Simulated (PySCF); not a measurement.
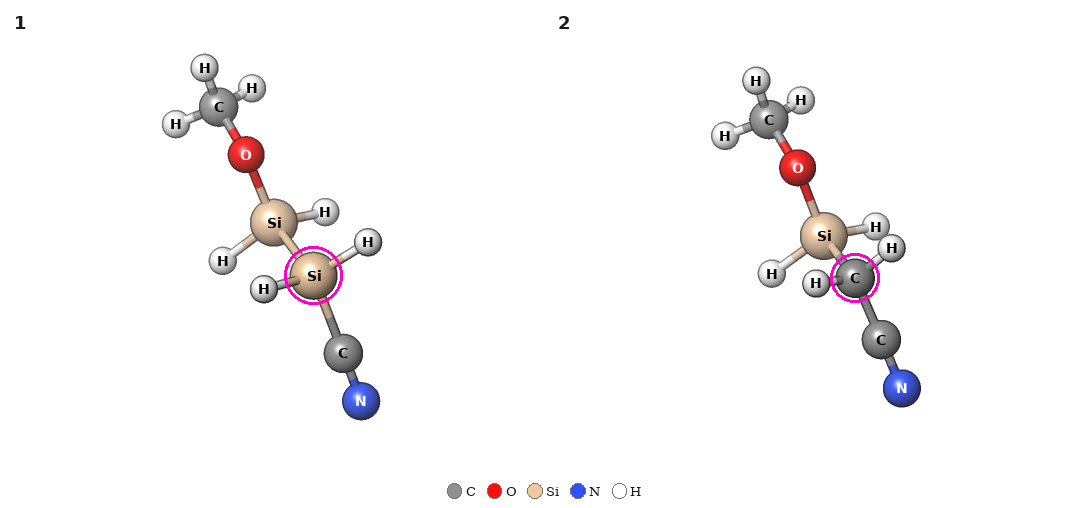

2 molecules with one skeleton, seen from the same side and at one scale; the atom that differs is circled. Charge 0, singlet. Computed geometries: PBE0-D3(BJ)/def2-SVP optimisations, one conformation each. Properties computed with PySCF 2.14.0.

One atom differs, called X below: Si in panel 1, C in panel 2. Their formulas are C2H7NOSi2 (`CO[SiH2][SiH2]C#N`), C3H7NOSi (`CO[SiH2]CC#N`).

Question: In which is the length of X–Si larger (PBE0-D3(BJ)/def2-SVP)?

Answer: In panel 1 (X = Si).

Question: In which is the angle Si–X–C larger (PBE0-D3(BJ)/def2-SVP)?

Answer: In panel 2 (X = C).

Give the values. With PBE0-D3(BJ)/def2-SVP: length of X–C (Å), mean length of X–H (Å), length of X–Si (Å), angle Si–X–C (°). With ωB97X-D/pcSseg-1: dipole moment (D), HOMO energy (Kohn–Sham orbital) (eV), HOMO–LUMO gap (eV), GIAO shielding of the Si bonded to X (ppm). With PBE0/cc-pVTZ: Hirshfeld charge of X (e).

```csv
quantity,1 (Si),2 (C),2 − 1
length of X–C (Å),1.862,1.447,−0.415
mean length of X–H (Å),1.490,1.102,−0.388
length of X–Si (Å),2.342,1.892,−0.450
angle Si–X–C (°),106.6,112.2,+5.6
dipole moment (D),4.44,4.75,+0.31
HOMO energy (Kohn–Sham orbital) (eV),−10.45,−10.47,−0.02
HOMO–LUMO gap (eV),11.39,12.47,+1.08
GIAO shielding of the Si bonded to X (ppm),371.8,365.8,−6.0
Hirshfeld charge of X (e),0.29,−0.13,−0.42
```

Wall-clock times with 13 atoms in the input: wB97X-D/pcSseg-1 NMR shielding (2 runs), 19 to 23 s each; PBE0-D3(BJ)/def2-SVP geometry optimisation (2 runs), 40 to 56 s each; PBE0/cc-pVTZ NMR shielding (2 runs), 46 to 57 s each. They ran on one thread of Arm Neoverse N1 or Arm Neoverse V1. This isn't a like-for-like benchmark. The hosts were shared with other jobs.
